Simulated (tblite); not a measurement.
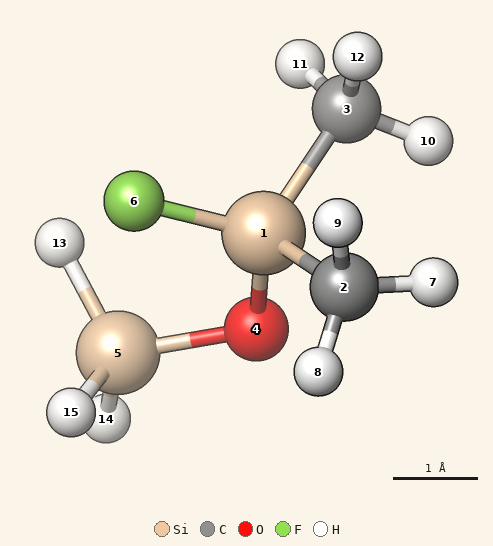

Fig. 1: The structure as given in the input (ball-and-stick view, seen at a tilt; atoms are numbered from 1 in the order of the input).

# Geometry relaxation of C$_{2}$H$_{9}$FOSi$_{2}$ (part 1 of 2)

C$_{2}$H$_{9}$FOSi$_{2}$, SMILES C[Si](C)(F)O[SiH3], computed with GFN2-xTB geometry optimisation, gas phase (tblite 0.8.0).

## Output
```
step      E/eV     max force
  0    -578.36888    2.708
  1    -578.63625    1.808
  2    -578.81248    0.983
  3    -578.86933    0.908
  4    -578.93108    0.486
  5    -578.96741    0.602
  6    -579.04350    0.691
  7    -579.08652    0.669
  8    -579.11728    0.411
  9    -579.14106    0.444
 10    -579.17198    0.623
 11    -579.20831    0.724
 12    -579.24509    0.648
 13    -579.27494    0.365
 14    -579.29471    0.373
 15    -579.31130    0.407
 16    -579.32706    0.328
 17    -579.33442    0.188
 18    -579.33923    0.189
 19    -579.34543    0.214
 20    -579.35153    0.242
 21    -579.35765    0.233
 22    -579.36409    0.198
 23    -579.37141    0.244
 24    -579.37948    0.308
 25    -579.38731    0.252
 26    -579.39294    0.157
 27    -579.39728    0.151
 28    -579.40186    0.244
 29    -579.40637    0.251
 30    -579.40984    0.169
 31    -579.41167    0.069
 32    -579.41242    0.066
 33    -579.41297    0.092
 34    -579.41364    0.080
 35    -579.41492    0.077
 36    -579.41564    0.071
 37    -579.41608    0.041
 38    -579.41631    0.039
 39    -579.41653    0.035
 40    -579.41674    0.045
 41    -579.41689    0.032
 42    -579.41698    0.024
 43    -579.41706    0.022
 44    -579.41713    0.025
 45    -579.41721    0.022
 46    -579.41727    0.016
 47    -579.41734    0.022
 48    -579.41745    0.040
 49    -579.41763    0.056
 50    -579.41787    0.052
 51    -579.41804    0.023
 52    -579.41812    0.020
 53    -579.41817    0.021
 54    -579.41825    0.032
 55    -579.41836    0.035
 56    -579.41851    0.030
 57    -579.41865    0.027
 58    -579.41879    0.027
 59    -579.41896    0.033
 60    -579.41922    0.040
 61    -579.41952    0.040
 62    -579.41979    0.040
 63    -579.42000    0.042
 64    -579.42025    0.036
 65    -579.42052    0.048
 66    -579.42081    0.033
 67    -579.42110    0.046
 68    -579.42140    0.045
 69    -579.42173    0.047
 70    -579.42212    0.033
 71    -579.42233    0.050
 72    -579.42263    0.042
 73    -579.42284    0.033
 74    -579.42310    0.043
 75    -579.42342    0.053
 76    -579.42359    0.041
 77    -579.42396    0.027
 78    -579.42420    0.033
 79    -579.42448    0.028
 80    -579.42461    0.027
 81    -579.42471    0.025
 82    -579.42485    0.034
 83    -579.42505    0.047
 84    -579.42527    0.043
 85    -579.42549    0.036
 86    -579.42573    0.033
 87    -579.42604    0.052
 88    -579.42642    0.068
 89    -579.42679    0.055
 90    -579.42703    0.029
 91    -579.42697    0.060
 92    -579.42724    0.036
 93    -579.42731    0.024
 94    -579.42746    0.018
 95    -579.42757    0.023
 96    -579.42765    0.021
 97    -579.42773    0.017
 98    -579.42779    0.017
 99    -579.42786    0.014
100    -579.42790    0.018
101    -579.42793    0.014
102    -579.42795    0.013
103    -579.42797    0.008
104    -579.42799    0.008
105    -579.42799    0.005
```

## Trajectory as extended XYZ (Å, eV, eV/Å), 28 frames, from step=0 to step=105
```
15
Properties=species:S:1:pos:R:3:forces:R:3 step=0 energy=-578.36888
Si   -0.2309   -0.0070   -0.1842    1.0960   0.1270   1.1370
C    -1.5753   -1.2862    0.0563   -0.8220  -0.0950  -0.4460
C    -1.1525    1.6390   -0.1756   -0.2660  -0.5710  -1.2110
O     0.9011   -0.0188    1.0996    0.5980  -0.3160  -2.6220
Si    2.4643   -0.2714    0.4337   -0.2290   1.0510   0.6290
F     0.6164   -0.2641   -1.5795   -0.8100   0.0870   0.5430
H    -2.2466   -0.8612    0.8337    0.5110  -0.7970  -0.2950
H    -1.1858   -2.2926    0.3157   -0.7000   0.7440  -0.2130
H    -2.2153   -1.2897   -0.8757    0.8080  -0.4600   0.9910
H    -1.6323    1.7068    0.8006    0.2340   0.5820  -0.3110
H    -0.4611    2.4629   -0.4398   -0.9820  -0.2840   0.3550
H    -1.9746    1.4900   -0.9510    1.0510   0.7630   0.9390
H     2.6554    0.6612   -0.7245    0.0780  -0.2890   0.6730
H     3.5081   -0.0496    1.4505   -0.5340   0.0750  -0.0090
H     2.5240   -1.6188   -0.0379   -0.0330  -0.6170  -0.1590
15
Properties=species:S:1:pos:R:3:forces:R:3 step=4 energy=-578.93108
Si   -0.2286   -0.0136   -0.1518    0.1930   0.0690   0.1070
C    -1.5770   -1.2730    0.0526   -0.3450  -0.3350   0.0710
C    -1.1400    1.6042   -0.1937   -0.2560   0.3860  -0.1120
O     0.9619   -0.0347    0.9506    0.0290   0.0020  -0.0560
Si    2.5003   -0.2591    0.4334    0.2860  -0.2780  -0.1330
F     0.5410   -0.2591   -1.5481   -0.2160  -0.0730  -0.4250
H    -2.2315   -0.9239    0.8376   -0.1770  -0.1250   0.2080
H    -1.2393   -2.2626    0.3031    0.0650  -0.3080   0.0640
H    -2.1777   -1.3313   -0.8473    0.0330  -0.0650  -0.0890
H    -1.6096    1.7611    0.7634   -0.1050   0.2060   0.2490
H    -0.5304    2.4611   -0.4204    0.1600   0.2560  -0.0520
H    -1.9358    1.5467   -0.9273   -0.0200   0.0860  -0.0910
H     2.6734    0.6515   -0.6741    0.2990   0.2400  -0.1440
H     3.4637   -0.0331    1.4793   -0.0870   0.1360   0.4320
H     2.5245   -1.6334   -0.0353    0.1430  -0.1970  -0.0280
15
Properties=species:S:1:pos:R:3:forces:R:3 step=8 energy=-579.11728
Si   -0.2517   -0.0073   -0.1454   -0.1360   0.0780  -0.0990
C    -1.6056   -1.3158    0.0826    0.1560  -0.0260   0.0250
C    -1.1551    1.6581   -0.1891    0.0700   0.0610   0.0270
O     1.0374   -0.0484    0.8402   -0.1720  -0.0370  -0.0810
Si    2.6097   -0.3030    0.3989   -0.3170   0.2130   0.1530
F     0.4107   -0.2700   -1.6137   -0.2460   0.0310   0.0100
H    -2.2716   -1.0103    0.8878   -0.0580  -0.0860  -0.2220
H    -1.2650   -2.3194    0.3103    0.1710   0.0090   0.0430
H    -2.1562   -1.3809   -0.8563   -0.0880   0.0680   0.2490
H    -1.6154    1.8564    0.7743   -0.1050  -0.0130  -0.0630
H    -0.5441    2.5227   -0.4209    0.2050  -0.0660  -0.0350
H    -1.9332    1.6118   -0.9481   -0.0190   0.0050   0.1430
H     2.7738    0.6920   -0.6595    0.3710  -0.1400  -0.0230
H     3.3917    0.0092    1.6003   -0.1720  -0.1100  -0.1180
H     2.5696   -1.6948   -0.0394    0.3400   0.0130  -0.0100
15
Properties=species:S:1:pos:R:3:forces:R:3 step=12 energy=-579.24509
Si   -0.3119    0.0168   -0.1659   -0.1900  -0.1420  -0.0580
C    -1.5943   -1.3599    0.1153   -0.0840   0.1390   0.0060
C    -1.1534    1.7208   -0.1785    0.0320  -0.1930   0.0910
O     1.0301   -0.0657    0.7334   -0.0770   0.0560  -0.0010
Si    2.6167   -0.2932    0.4002    0.1220  -0.3390  -0.2050
F     0.2293   -0.2672   -1.6763   -0.1060   0.0980  -0.0130
H    -2.3218   -1.1040    0.8759    0.1040   0.0390   0.2500
H    -1.2242   -2.3607    0.3296    0.1530   0.2370  -0.0270
H    -2.1679   -1.4069   -0.8011   -0.0500  -0.1820  -0.2410
H    -1.6474    1.9338    0.7678    0.1810   0.0460  -0.0490
H    -0.4916    2.5498   -0.4294   -0.0780  -0.1880   0.0900
H    -1.9371    1.6713   -0.9258   -0.0390   0.1390  -0.1180
H     2.9730    0.6774   -0.6532    0.0390  -0.2540   0.1750
H     3.2793    0.0105    1.6706   -0.1140  -0.0690  -0.0780
H     2.7160   -1.7223   -0.0406    0.1060   0.6140   0.1790
15
Properties=species:S:1:pos:R:3:forces:R:3 step=16 energy=-579.32706
Si   -0.3758    0.0144   -0.1852    0.0500   0.0330  -0.0920
C    -1.6173   -1.3771    0.1329   -0.0780  -0.0270  -0.0670
C    -1.1593    1.7377   -0.1697   -0.0970   0.0440  -0.0820
O     1.0255   -0.0754    0.6218   -0.0350  -0.0110  -0.0780
Si    2.6293   -0.3033    0.3922   -0.0520   0.2550   0.1660
F     0.0575   -0.2452   -1.7322    0.0010   0.0510  -0.0620
H    -2.3373   -1.1731    0.9176    0.1010   0.0690   0.0780
H    -1.1632   -2.3428    0.3392    0.0580   0.1020   0.0020
H    -2.1814   -1.4696   -0.7926   -0.0620  -0.1350   0.0310
H    -1.6372    2.0053    0.7644    0.0650  -0.0820   0.1470
H    -0.4621    2.5327   -0.4175    0.0880  -0.0900   0.0140
H    -1.9395    1.7496   -0.9262   -0.0070   0.0330  -0.0460
H     3.1397    0.6194   -0.6145   -0.0430   0.0680  -0.0610
H     3.1619   -0.0024    1.7114    0.0070   0.0090   0.1250
H     2.8541   -1.6698   -0.0195    0.0030  -0.3190  -0.0750
15
Properties=species:S:1:pos:R:3:forces:R:3 step=20 energy=-579.35153
Si   -0.3919    0.0171   -0.2117   -0.0300  -0.0040  -0.0760
C    -1.6299   -1.3754    0.1253    0.1220   0.0140   0.0220
C    -1.1725    1.7405   -0.1739    0.0950  -0.0240   0.0450
O     1.0154   -0.0768    0.5870    0.0170  -0.0060  -0.0570
Si    2.6288   -0.2910    0.4081    0.0210  -0.2190  -0.0900
F     0.0281   -0.2272   -1.7613    0.0330   0.0240  -0.1270
H    -2.3140   -1.1681    0.9424    0.0270   0.0310  -0.0790
H    -1.1343   -2.3148    0.3418    0.0430  -0.0530   0.0310
H    -2.2040   -1.5149   -0.7879   -0.0930  -0.0260   0.1260
H    -1.6155    1.9973    0.7846   -0.0010  -0.0640  -0.0870
H    -0.4404    2.5063   -0.4107    0.0140   0.0250  -0.0090
H    -1.9460    1.7767   -0.9369   -0.0220   0.0750   0.1010
H     3.1568    0.6172   -0.6128   -0.0850   0.0160   0.0730
H     3.1390   -0.0038    1.7442   -0.0520   0.0140   0.0170
H     2.8751   -1.6826   -0.0164   -0.0880   0.1980   0.1090
15
Properties=species:S:1:pos:R:3:forces:R:3 step=24 energy=-579.37948
Si   -0.4102    0.0184   -0.2797    0.1240  -0.0930  -0.0920
C    -1.6145   -1.3774    0.1181   -0.0660  -0.1220   0.0310
C    -1.1640    1.7400   -0.1773    0.0120   0.0260  -0.0610
O     0.9998   -0.0839    0.5159    0.0110  -0.0400  -0.0320
Si    2.6198   -0.3019    0.4210   -0.0820   0.2700   0.1230
F    -0.0024   -0.1931   -1.8366    0.0130  -0.0080  -0.0960
H    -2.2689   -1.1491    0.9506    0.0380   0.0420   0.1130
H    -1.0803   -2.2900    0.3555   -0.0060  -0.0990   0.0290
H    -2.2595   -1.5832   -0.7328    0.1020   0.0350  -0.0250
H    -1.5871    1.9641    0.7934    0.0250   0.0320   0.0630
H    -0.4031    2.4783   -0.4032   -0.0360   0.1540   0.0240
H    -1.9572    1.8363   -0.9138    0.0300   0.0340   0.0260
H     3.1542    0.6179   -0.5872   -0.0260   0.0060   0.0920
H     3.0871   -0.0054    1.7845   -0.1310  -0.0280  -0.1920
H     2.8813   -1.6705    0.0135   -0.0090  -0.2070  -0.0020
15
Properties=species:S:1:pos:R:3:forces:R:3 step=28 energy=-579.40186
Si   -0.4230    0.0065   -0.3508   -0.1390   0.0820   0.0120
C    -1.6044   -1.4022    0.1288    0.0860   0.0680  -0.0010
C    -1.1488    1.7516   -0.1827    0.0140   0.0170   0.0300
O     0.9968   -0.1016    0.4208   -0.0970  -0.0270  -0.0050
Si    2.6150   -0.2972    0.4327   -0.0800  -0.1740  -0.1530
F    -0.0599   -0.1707   -1.9250   -0.0230  -0.0400   0.0440
H    -2.2288   -1.1494    0.9817    0.1090   0.0080   0.0040
H    -1.0475   -2.3024    0.3747   -0.0500  -0.0020   0.0110
H    -2.2774   -1.6401   -0.6905    0.0770   0.0260  -0.0300
H    -1.5556    1.9618    0.8028    0.1010  -0.0850   0.0050
H    -0.3873    2.4988   -0.3912   -0.0150   0.0020   0.0180
H    -1.9574    1.9058   -0.8909    0.0220  -0.0590  -0.0530
H     3.1789    0.6289   -0.5425    0.0540   0.0570   0.0010
H     2.9981   -0.0023    1.8070   -0.0340   0.0250   0.0530
H     2.8964   -1.6869    0.0471   -0.0250   0.1020   0.0640
15
Properties=species:S:1:pos:R:3:forces:R:3 step=32 energy=-579.41242
Si   -0.4434    0.0105   -0.3883    0.0410   0.0030   0.0230
C    -1.5890   -1.4050    0.1305   -0.0020   0.0060  -0.0030
C    -1.1404    1.7571   -0.1862   -0.0060   0.0100  -0.0060
O     0.9737   -0.1154    0.3795    0.0340  -0.0110   0.0210
Si    2.5890   -0.3024    0.4256    0.0410   0.0370   0.0010
F    -0.0844   -0.1649   -1.9615   -0.0440  -0.0380  -0.0040
H    -2.1848   -1.1384    0.9981   -0.0070   0.0070  -0.0090
H    -1.0328   -2.3024    0.3852    0.0400   0.0220  -0.0250
H    -2.2739   -1.6613   -0.6723   -0.0020   0.0280   0.0040
H    -1.5216    1.9379    0.8131   -0.0060  -0.0290   0.0210
H    -0.3783    2.5056   -0.3817    0.0250  -0.0050  -0.0180
H    -1.9534    1.9281   -0.8849   -0.0180  -0.0060   0.0030
H     3.1908    0.6383   -0.5180   -0.0090  -0.0060   0.0090
H     2.9462   -0.0018    1.8105   -0.0640   0.0160   0.0010
H     2.8974   -1.6853    0.0724   -0.0220  -0.0350  -0.0200
15
Properties=species:S:1:pos:R:3:forces:R:3 step=36 energy=-579.41564
Si   -0.4485    0.0137   -0.4004   -0.0160  -0.0110  -0.0170
C    -1.5820   -1.4062    0.1335    0.0060   0.0290   0.0170
C    -1.1369    1.7644   -0.1874    0.0250  -0.0450   0.0260
O     0.9788   -0.1257    0.3449   -0.0200   0.0240  -0.0330
Si    2.5927   -0.3017    0.4247   -0.0110  -0.0630   0.0300
F    -0.1340   -0.1713   -1.9824   -0.0030  -0.0190   0.0100
H    -2.1719   -1.1442    1.0056   -0.0020   0.0090   0.0210
H    -1.0107   -2.2954    0.3829    0.0220   0.0030  -0.0160
H    -2.2746   -1.6710   -0.6587   -0.0020   0.0200  -0.0310
H    -1.5087    1.9310    0.8192    0.0080   0.0110  -0.0250
H    -0.3667    2.5061   -0.3819   -0.0210  -0.0040   0.0020
H    -1.9549    1.9477   -0.8781    0.0150  -0.0170   0.0220
H     3.2160    0.6378   -0.5008    0.0120   0.0320  -0.0310
H     2.8893    0.0037    1.8207    0.0000   0.0160   0.0310
H     2.9071   -1.6883    0.0802   -0.0130   0.0170  -0.0070
15
Properties=species:S:1:pos:R:3:forces:R:3 step=40 energy=-579.41674
Si   -0.4519    0.0127   -0.4098    0.0020  -0.0030  -0.0090
C    -1.5791   -1.4044    0.1357   -0.0060  -0.0090  -0.0020
C    -1.1321    1.7619   -0.1861   -0.0070   0.0180   0.0000
O     0.9799   -0.1267    0.3229    0.0080   0.0130  -0.0080
Si    2.5916   -0.3049    0.4280    0.0020   0.0450  -0.0030
F    -0.1529   -0.1775   -1.9928    0.0040  -0.0160  -0.0220
H    -2.1629   -1.1432    1.0125    0.0020  -0.0080  -0.0010
H    -0.9989   -2.2901    0.3792   -0.0110   0.0040  -0.0060
H    -2.2740   -1.6716   -0.6550    0.0000   0.0170   0.0110
H    -1.5000    1.9271    0.8207    0.0000   0.0050   0.0250
H    -0.3647    2.5054   -0.3810    0.0140  -0.0020  -0.0020
H    -1.9527    1.9522   -0.8709   -0.0110  -0.0240  -0.0030
H     3.2225    0.6407   -0.4934   -0.0090  -0.0260   0.0240
H     2.8647    0.0084    1.8287    0.0080  -0.0050  -0.0010
H     2.9057   -1.6896    0.0832    0.0030  -0.0090  -0.0020
15
Properties=species:S:1:pos:R:3:forces:R:3 step=44 energy=-579.41713
Si   -0.4530    0.0125   -0.4149    0.0060   0.0080   0.0000
C    -1.5785   -1.4037    0.1363    0.0040   0.0100  -0.0050
C    -1.1313    1.7623   -0.1846   -0.0020  -0.0100  -0.0010
O     0.9806   -0.1234    0.3144    0.0010   0.0100  -0.0040
Si    2.5907   -0.3026    0.4298    0.0010  -0.0230   0.0090
F    -0.1583   -0.1831   -1.9990   -0.0030  -0.0040   0.0090
H    -2.1602   -1.1443    1.0148    0.0060  -0.0020   0.0030
H    -0.9965   -2.2885    0.3763   -0.0110  -0.0120  -0.0050
H    -2.2751   -1.6679   -0.6528   -0.0160  -0.0020  -0.0020
H    -1.4970    1.9270    0.8241    0.0120  -0.0030  -0.0070
H    -0.3622    2.5042   -0.3813   -0.0110  -0.0030  -0.0040
H    -1.9539    1.9488   -0.8681   -0.0060   0.0050   0.0050
H     3.2248    0.6388   -0.4890    0.0160   0.0140  -0.0060
H     2.8590    0.0092    1.8317    0.0050  -0.0040  -0.0010
H     2.9059   -1.6887    0.0842   -0.0020   0.0160   0.0100
15
Properties=species:S:1:pos:R:3:forces:R:3 step=48 energy=-579.41745
Si   -0.4533    0.0133   -0.4193   -0.0120  -0.0220   0.0110
C    -1.5778   -1.4027    0.1358   -0.0140  -0.0220   0.0020
C    -1.1314    1.7620   -0.1845    0.0010   0.0050  -0.0080
O     0.9845   -0.1182    0.3013    0.0000   0.0040   0.0070
Si    2.5925   -0.3027    0.4322    0.0070   0.0360  -0.0150
F    -0.1685   -0.1896   -2.0038    0.0010   0.0050   0.0000
H    -2.1554   -1.1479    1.0186    0.0080   0.0180   0.0000
H    -0.9990   -2.2911    0.3717    0.0060   0.0000  -0.0140
H    -2.2796   -1.6658   -0.6498   -0.0040   0.0130   0.0030
H    -1.4905    1.9279    0.8259   -0.0030  -0.0140   0.0050
H    -0.3636    2.5042   -0.3830    0.0020   0.0050  -0.0170
H    -1.9568    1.9495   -0.8641   -0.0090   0.0050   0.0070
H     3.2343    0.6397   -0.4831    0.0060  -0.0060   0.0140
H     2.8522    0.0089    1.8356    0.0040  -0.0040   0.0030
H     2.9073   -1.6869    0.0884    0.0060  -0.0240   0.0020
15
Properties=species:S:1:pos:R:3:forces:R:3 step=52 energy=-579.41812
Si   -0.4548    0.0104   -0.4266    0.0050   0.0000  -0.0080
C    -1.5790   -1.4041    0.1338    0.0060   0.0120   0.0090
C    -1.1313    1.7595   -0.1865   -0.0020  -0.0040   0.0030
O     0.9906   -0.1033    0.2823   -0.0080  -0.0140   0.0110
Si    2.5955   -0.2974    0.4349    0.0050  -0.0060   0.0000
F    -0.1821   -0.2024   -2.0116    0.0090   0.0120  -0.0100
H    -2.1404   -1.1456    1.0256   -0.0010  -0.0070   0.0140
H    -1.0036   -2.2982    0.3559   -0.0050   0.0020  -0.0120
H    -2.2950   -1.6545   -0.6431    0.0030   0.0060   0.0050
H    -1.4759    1.9201    0.8300   -0.0020   0.0030   0.0040
H    -0.3672    2.5034   -0.3937   -0.0050  -0.0060  -0.0130
H    -1.9675    1.9492   -0.8519   -0.0080  -0.0030  -0.0020
H     3.2532    0.6431   -0.4695    0.0070  -0.0010   0.0030
H     2.8449    0.0058    1.8423   -0.0050   0.0060   0.0020
H     2.9074   -1.6856    0.0998    0.0020  -0.0020  -0.0060
```

Time and hardware: the GFN2-xTB geometry optimisation behind this (15 atoms in its input) took 4.5 s (wall time) on one thread of Arm Neoverse N1. The host was shared with other jobs.
